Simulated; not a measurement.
# One crystal, many levels of theory: GaS/GaS (GaSe type bilayer)

Wanted: a ladder of band gaps for GaS/GaS (GaSe type bilayer), from density functionals to G0W0.

Program: an electronic-structure code. Level of theory: density functionals, hybrids and G0W0, plane waves, PAW. Results are calculated unless marked as measured.

**1. The structure**

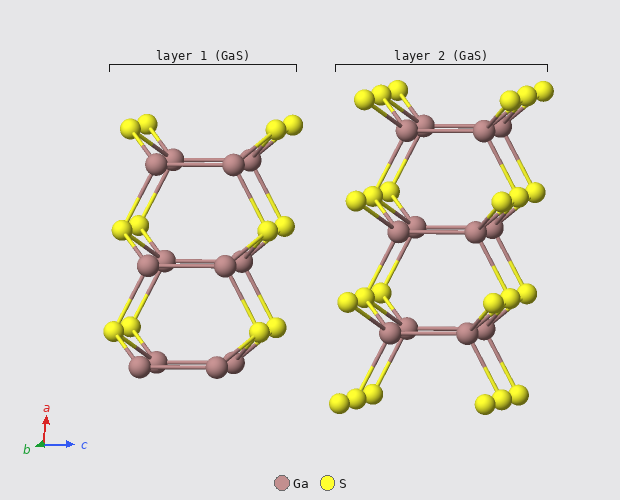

The starting structure, seen from the side, with the c axis across the page (gallium pink, sulfur yellow). 3×2×1 cells are drawn. Bonds to atoms that aren't drawn are left out. Some periodic images of atoms are drawn too.

The cell holds 8 atoms: 4 Ga and 4 S. Its edges and angles: a = 3.593 Å, b = 3.593 Å, c = 47.900 Å, α = 90.0°, β = 90.0°, γ = 120.0°. Regions: layer 1 (GaS), 4 atoms (2 Ga and 2 S); layer 2 (GaS), 4 atoms (2 Ga and 2 S). Vacuum lies along c.

The structure was relaxed with PBE-D3(BJ). The runs that relaxed it are not among those shown. The Coulomb interaction is cut off across the vacuum.

The logs state that the PAW files were generated under PBE.

**2. PBE on the 6×6×1 mesh**

Levels along a band path and on the mesh show where this functional puts the band edges.

This step: DFT, PBE, plane waves, PAW; PAW set soft_1.

Contents of input.yaml:

```yaml
crystal:
  lattice:
    - [3.5934409483, 0.0, 0.0]
    - [-1.7967204741, 3.1120111482, 0.0]
    - [0.0, 0.0, 47.9]
  atoms:
    - { symbol: Ga, position: [0.3333333333, 0.6666666667, 0.4452437401] }
    - { symbol: Ga, position: [0.3333333333, 0.6666666667, 0.3941077785] }
    - { symbol: S, position: [0.6666666667, 0.3333333333, 0.467930262] }
    - { symbol: S, position: [0.6666666667, 0.3333333333, 0.3713226345] }
    - { symbol: Ga, position: [0.6666666667, 0.3333333333, 0.605892803] }
    - { symbol: Ga, position: [0.6666666667, 0.3333333333, 0.554759299] }
    - { symbol: S, position: [0.0, 0.0, 0.6286773655] }
    - { symbol: S, position: [0.0, 0.0, 0.5320610374] }
  periodic: [true, true, false]
kpoints:
  mp_grid: { grid: [6, 6, 1] }
  band_path:
    path:
      - [0, 0, 0]
      - [0.5, 0, 0]
      - [0.3333333333333, 0.3333333333333, 0]
      - [0, 0, 0]
    npoints: 10
hamiltonian:
  xc: pbe
  pseudopotentials: { kind: paw, paw: { folder: soft_1 } }
scf:
  occupations: { method: fermi_dirac, width: 0.02 }
  n_extra_bands: 6
output:
  eigenvalues: true
  write_density: true
  write_potential: true
  elf: true
  volumetric_format: npy
```

The run is started by

```sh
> dft run input.yaml --threads 4 --pin off --max-ram 17510MiB --backend cpu --events-out ev --progress --plain --runs-dir out
```

Numbers of over 12 decimals in the logs are rounded to 6 here.

The program printed:

```text
scf.n_extra_bands = 6 over 38 filled bands (N_el = 76.0): the run solves 44 bands
Engine: dft, aarch64-unknown-linux-gnu
Pseudopotentials: kind: paw
Pseudopotential: Ga, paw, valence charge 13, recommended cutoff 420 eV (normal), soft_1/Ga.paw
Pseudopotential: S, paw, valence charge 6, recommended cutoff 420 eV (normal), soft_1/S.paw
Functional definition: PBE
  parameter kappa = 0.804
  parameter beta = 0.066725
  exchange = pbe_x(kappa = kappa, mu = beta*pi^2/3)
  correlation = pbe_c(beta = beta)
Crystal: 8 atoms, lattice volume = 535.657 Å³
Basis set: ecut = 420 eV, 10277 PW (Γ)
Bands: 44, of which v1, the nominal top of the filled ones, is band 38 counted from 1 (37 counted from 0)
Symmetry: 6 space group operations
Space group: P3m1 (ITA 156), of the structure as read, at distance tolerance 8.1e-5 Å
k-points: 7 of 36 (time reversal used)
Non-local potential: Ga, projectors of the file, l = 0: 2, l = 1: 2, l = 2: 3, l = 3: 1
Non-local potential: S, projectors of the file, l = 0: 2, l = 1: 2, l = 2: 1
PAW form: soft (Blöchl's): semilocal exchange-correlation on the pseudo side does not see the compensation charge
PAW one-centre angular grid: Ga, 590 points (default); XC on 64 Gauss nodes
PAW one-centre angular grid: S, 110 points (default); XC on 64 Gauss nodes
Initial density: superposition of atomic densities (neutral atoms: chi_scale 0, normalization atom)
Initial wavefunctions: pseudopotential atomic-orbital guess
Functional: x = pbe(κ = 0.804, μ = 0.219515), c = pbe(β = 0.066725)
SCF iter   1: F=—  HF=-18746.399387 eV  |F-HF|=—  |Δ(HF+E_count)|=         —  Δρ=2.50e-2  dr2=3.81e0  ethr=3.10e-3  ⟨swp⟩=12.6  Hψ=1829  notcnv=0
preconditioner: auto → Resta (q_TF=auto, 1.970 Å⁻¹)  ε∞=2.1  [insulator: Δε(μ)=2.344 eV  Ē_g=13.324 eV  σ=0.020 eV  W_gap=1.00  n_scr=30 (ndim 8)  ℏωp=14.0 eV  f_vac=0.666  D(μ)=0.00/eV (n_scr^D=0)  ε∞_Penn≈2.1  vacuum switching on, ρ_ref=1.3e-2 e/Å³]
SCF iter   2: F=—  HF=-18745.589114 eV  |F-HF|=—  |Δ(HF+E_count)|=   8.10e-1  Δρ=1.31e-2  dr2=7.37e-1  ethr=3.10e-3  ⟨swp⟩=5.0  Hψ=818  notcnv=0  defer=14
SCF iter   3: F=—  HF=-18745.535835 eV  |F-HF|=—  |Δ(HF+E_count)|=   5.33e-2  Δρ=5.74e-3  dr2=1.59e-1  ethr=9.70e-4  ⟨swp⟩=4.6  Hψ=708  notcnv=0  defer=14
SCF iter   4: F=—  HF=-18745.527800 eV  |F-HF|=—  |Δ(HF+E_count)|=   8.04e-3  Δρ=1.59e-3  dr2=9.11e-3  ethr=2.09e-4  ⟨swp⟩=3.6  Hψ=707  notcnv=0  defer=14
SCF iter   5: F=—  HF=-18745.528883 eV  |F-HF|=—  |Δ(HF+E_count)|=   1.08e-3  Δρ=4.74e-4  dr2=3.92e-3  ethr=1.20e-5  ⟨swp⟩=3.0  Hψ=782  notcnv=0  defer=14
SCF iter   6: F=—  HF=-18745.528145 eV  |F-HF|=—  |Δ(HF+E_count)|=   7.38e-4  Δρ=2.08e-4  dr2=5.56e-4  ethr=5.16e-6  ⟨swp⟩=2.4  Hψ=591  notcnv=0  defer=14
SCF iter   7: F=—  HF=-18745.528185 eV  |F-HF|=—  |Δ(HF+E_count)|=   3.97e-5  Δρ=1.05e-4  dr2=9.32e-5  ethr=7.32e-7  ⟨swp⟩=3.4  Hψ=601  notcnv=0  defer=14
SCF iter   8: F=—  HF=-18745.528334 eV  |F-HF|=—  |Δ(HF+E_count)|=   1.49e-4  Δρ=3.63e-5  dr2=1.35e-5  ethr=1.23e-7  ⟨swp⟩=2.7  Hψ=622  notcnv=0  defer=14
SCF iter   9: F=—  HF=-18745.528347 eV  |F-HF|=—  |Δ(HF+E_count)|=   1.32e-5  Δρ=2.64e-5  dr2=4.11e-5  ethr=1.78e-8  ⟨swp⟩=2.9  Hψ=694  notcnv=0  defer=14  recentre
SCF iter  10: F=—  HF=-18745.528342 eV  |F-HF|=—  |Δ(HF+E_count)|=   4.48e-6  Δρ=4.61e-6  dr2=2.08e-7  ethr=1.78e-8  ⟨swp⟩=2.4  Hψ=374  notcnv=0  defer=14
SCF iter  11: F=-18745.528343 eV  HF=-18745.528343 eV  |F-HF|=2.08e-8  |Δ(HF+E_count)|=   2.14e-7  Δρ=2.22e-6  dr2=2.94e-8  ethr=1.32e-10  ⟨swp⟩=15.7  Hψ=1469  notcnv=0
SCF 1 converged in 11 iterations: F = -18745.528343 eV  dr2 = 2.94e-8
[...]
NSCF: frozen V_eff on 31 k-points
WARN: The output density's exchange-correlation potential varies sharply where the density is thin. Do not read a vacuum level from v_tot or v_xc, or from such a field of the output density. On a cell that repeats whose density bears no net charge and no dipole along the vacuum's axis use v_es (v_loc + v_h of the components); under efield.dipole_correction with no amplitude use v_es + v_field, which holds any externa [...]
SCF converged after 11 iterations
Free energy (F): -18745.528343 eV
Harris-Foulkes:  -18745.528343 eV  (|F-HF|=2.08e-8)
Internal energy: -18745.528343 eV  (E = F + TS)
E sigma→0 (E₀):  -18745.528343 eV
Fermi energy:    -4.910259 eV
--- Per-component energies (eV) ---
  E_band       = -1219.088473
  E_kinetic    = 867.845075
  E_local      = -340301.543326  (includes V_loc(G=0)·N_el)
  E_nonlocal   = -233.490263
  E_hartree    = 170333.939380
  E_xc         = -607.605172
  E_vxc        = -552.844183  (∫ρ·V_xc dr)
  E_paw        = -10400.398899  (= ΣΔE_a)
  E_vpaw       = -1666.962320  (= ΣTr[D̂ρ^β])
  E_aug_tail   = -0.000846  (compensation charges beyond the density's cutoff)
  E_ewald      = 161595.725708
  E_smearing   = -0.000000  (= −TS)
  E_closure    = 0.000000  (closes the sum)
  Σ components = -18745.528343   (vs F -18745.528343, Δ=0.00e0)
--- Band table (eV; the first three rows and the last of 7) ---
  k-point 0: bands = [... 34 lower, -6.9853, -6.9853, -6.6817, -5.9587, -3.7870, -3.4097, -2.6595, -2.5853, ... 2 higher]
  k-point 1: bands = [... 34 lower, -7.3772, -7.3244, -6.4452, -5.9874, -2.7804, -2.6629, -2.3795, -2.3100, ... 2 higher]
  k-point 2: bands = [... 34 lower, -7.9634, -7.8925, -6.7738, -6.6392, -3.6158, -3.3994, -3.1040, -2.9719, ... 2 higher]
  k-point 6: bands = [... 34 lower, -7.9208, -7.8506, -7.6234, -7.5291, -3.5627, -3.5064, -2.3891, -2.3827, ... 2 higher]
```

The job ended after 28 s (4 threads of Arm Neoverse N1, shared host; peak memory 1.1 GiB).

The column dr2 measures how far the density is from self-consistency, as an energy; F and HF (Harris–Foulkes) agree once it is small.

Numbers from this step:

- filled bands: 38
- gap: 2.073 eV
- valence top at: k = (0.100, 0.000, 0.000)
- conduction bottom at: M
- least direct gap: 2.172 eV
- cell height: 47.90 Å
- thickness between outer atoms: 12.33 Å
- ionisation potential (top face): 5.924 eV
- electron affinity (top face): 3.850 eV

Over mesh and path the gap is 2.073 eV, from k = (0.100, 0.000, 0.000) to k = (0.500, 0.000, 0.000). The least direct gap found is 2.172 eV, at k = Γ. On the 6×6×1 mesh alone the same run gives 2.102 eV, so that mesh misses an edge of PBE: 2.102 − 2.073 = +0.029 eV. The program's warnings for this run: xc potential rough in thin density.

**3. PBE+SOC on the 6×6×1 mesh**

This run has two-component orbitals with spin-orbit coupling.

This step: DFT, PBE with spin-orbit coupling, plane waves, PAW; PAW set soft_1.

input.yaml, the sections that differ from step 2:

```yaml
kpoints:
  mp_grid: { grid: [6, 6, 1] }
  band_path:
    path:
      - [0.0, 0.0, 0.0]
      - [0.5, 0.0, 0.0]
      - [0.3333333333, 0.3333333333, 0.0]
      - [0.1, 0.0, 0.0]
    npoints: 1
hamiltonian:
  xc: pbe
  pseudopotentials: { kind: paw_fr, paw: { folder: soft_1 } }
scf:
  occupations: { method: fixed }
  n_extra_bands: 12
magnetization:
  noncollinear: true
  spin_orbit: true
# crystal, output: as in step 2
```

The program printed:

```text
[...]
non-collinear run that drives no moment, with spin-orbit: no starting moment large enough to seed its density (crystal.atoms[].spin), no starting occupations that ask for one, no magnetisation constraint and no magnetic field, so the semilocal B_xc is pinned to zero
Crystal: 8 atoms, lattice volume = 535.657 Å³
Basis set: ecut = 420 eV, 10277 PW (Γ)
Bands: 88, of which v1, the nominal top of the filled ones, is band 76 counted from 1 (75 counted from 0)
Symmetry: 6 space group operations + 6 with time reversal
[...]
k-points: 7 of 36 (time reversal used)
Projection manifold: j_resolved (fully-relativistic pseudo-atomic orbitals)
[...]
site 3: m = (+0.0000, +0.0000, +0.0000) μB, |m| = 0.0000 μB  (R = 0.97 Å)
  site 4: m = (+0.0000, +0.0000, +0.0000) μB, |m| = 0.0000 μB  (R = 0.97 Å)
  site 5: m = (+0.0000, +0.0000, +0.0000) μB, |m| = 0.0000 μB  (R = 0.97 Å)
  site 6: m = (+0.0000, +0.0000, +0.0000) μB, |m| = 0.0000 μB  (R = 0.97 Å)
  site 7: m = (+0.0000, +0.0000, +0.0000) μB, |m| = 0.0000 μB  (R = 0.97 Å)
Free energy (F): -18745.870467 eV
[...]
Internal energy: -18745.870467 eV  (E = F + TS)
E sigma→0 (E₀):  -18745.870467 eV
Fermi energy:    -5.956429 eV
[...]
--- Band table (eV; the first three rows and the last of 7) ---
  k-point 0: bands = [... 72 lower, -6.6763, -6.6763, -5.9564, -5.9564, -3.7864, -3.7864, -3.4094, -3.4094, ... 8 higher]
  k-point 1: bands = [... 72 lower, -6.4441, -6.4437, -5.9869, -5.9861, -2.7804, -2.7794, -2.6630, -2.6624, ... 8 higher]
  k-point 2: bands = [... 72 lower, -6.7743, -6.7719, -6.6398, -6.6373, -3.6159, -3.6156, -3.3998, -3.3989, ... 8 higher]
  k-point 6: bands = [... 72 lower, -7.6335, -7.6136, -7.5355, -7.5226, -3.5724, -3.5517, -3.5154, -3.4961, ... 8 higher]
[key lines of the parts left out:]
SCF converged after 11 iterations
Magnetization: |M| = 0.0000 μB,  M = (+0.0000, +0.0000, +0.0000) μB
```

The job ended after 2 min (4 threads; peak memory 3.4 GiB; 7.8 min of CPU time).

Numbers from this step:

| Item | Value |
| --- | --- |
| gap | 2.072 eV |
| valence top at | k = (0.100, 0.000, 0.000) |
| conduction bottom at | M |
| least direct gap | 2.170 eV |
| cell height | 47.90 Å |
| thickness between outer atoms | 12.33 Å |
| ionisation potential (top face) | 5.922 eV |
| electron affinity (top face) | 3.850 eV |

Over mesh and listed points the gap is 2.072 eV, from k = (0.100, 0.000, 0.000) to k = (0.500, 0.000, 0.000). The least direct gap found is 2.170 eV, at k = Γ. On the 6×6×1 mesh alone the same run gives 2.100 eV, so that mesh misses an edge of PBE+SOC: 2.100 − 2.072 = +0.028 eV. PBE+SOC against PBE: 2.072 − 2.073 = −0.001 eV, with the same mesh, set of files (read in its fully relativistic form for the spin-orbit run) and cutoff, and both edges at the same k points. The spin-orbit run sees mesh and listed points alone, so its gap is an upper bound: the coupling can move an edge off these points, the more so as this crystal has no centre of inversion, and the change over the zone, its sign included where it is small, is not known. The program's warnings for this run: xc potential rough in thin density.

**4. HSE06 on the 6×6×1 mesh**

HSE06 mixes in a quarter of exact exchange at short range.

This step: DFT, HSE06, plane waves, PAW; PAW set soft_1.

input.yaml, as its differences from that of step 3:

```diff
@@ -25,10 +25,7 @@
 hamiltonian:
-  xc: pbe
-  pseudopotentials: { kind: paw_fr, paw: { folder: soft_1 } }
+  xc: hse06
+  pseudopotentials: { kind: paw, paw: { folder: soft_1 } }
 scf:
   occupations: { method: fixed }
-  n_extra_bands: 12
-magnetization:
-  noncollinear: true
-  spin_orbit: true
+  n_extra_bands: 6
 output:
```

The program printed:

```text
[...]
davidson cushion auto → on  (no smearing: the cushion is to keep the highest requested band from converging to the state above it; pin scf.eigensolver.cushion to override)
Crystal: 8 atoms, lattice volume = 535.657 Å³
Basis set: ecut = 420 eV, 10277 PW (Γ)
Bands: 44, of which v1, the nominal top of the filled ones, is band 38 counted from 1 (37 counted from 0)
Symmetry: 6 space group operations
[...]
k-points: 7 of 36 (time reversal used)
[...]
k-point 0: bands = [... 34 lower, -7.6784, -7.6784, -7.2936, -6.5241, -3.3633, -2.9872, -2.2415, -2.1654, ... 2 higher]
  k-point 1: bands = [... 34 lower, -8.1026, -8.0454, -7.0637, -6.5768, -2.3082, -2.1965, -2.0166, -1.9224, ... 2 higher]
  k-point 2: bands = [... 34 lower, -8.7435, -8.6665, -7.4073, -7.2650, -3.4113, -3.1786, -2.6718, -2.5416, ... 2 higher]
  k-point 6: bands = [... 34 lower, -8.7381, -8.6780, -8.2940, -8.2138, -3.4366, -3.3867, -1.8889, -1.8887, ... 2 higher]
  the weakly bound empty levels are not read free of the cell's end (exact_exchange)
[key lines of the parts left out:]
Free energy (F): -18749.882849 eV
Fermi energy:    -6.524092 eV
```

Wall time 7.6 min (4 threads); peak memory 9.1 GiB.

Numbers from this step:

| Quantity | Value |
| --- | --- |
| gap | 2.814 eV |
| valence top at | k = (0.100, 0.000, 0.000) |
| conduction bottom at | M |
| least direct gap | 3.161 eV |
| ionisation potential (top face) | 6.505 eV |
| electron affinity (top face) | 3.691 eV |
| exact-exchange fraction | 0.25 |

Over mesh and listed points the gap is 2.814 eV, from k = (0.100, 0.000, 0.000) to k = (0.500, 0.000, 0.000). The least direct gap found is 3.161 eV, at k = Γ. On the 6×6×1 mesh alone the same run gives 2.828 eV, so that mesh misses an edge of HSE06: 2.828 − 2.814 = +0.014 eV. HSE06 against PBE: 2.814 − 2.073 = +0.741 eV, with the same mesh, files and cutoff, and both edges at the same k points. The program's warnings for this run: xc potential rough in thin density.

(Continued in part 2 of 2.)

[Paths, hosts, dates, memory and timing lines, banners, echoed tables and standing remarks are left out of the program output.]

[Logs are printed without paths, hosts, clocks, repeated set-up lines and the standing remarks that a program may print on its own settings, such as how far it seeks lower states.]

[Runs of the session that timed out or met a known fault of the program may be left out.]

[Cells called generated may have been cut or substituted from an entry of the Crystallography Open Database or the Materials Project.]

[Hosts, paths, dates, database ids (printed as entryN), source tags and the programs' standing remarks are cut or masked in the printed files.]
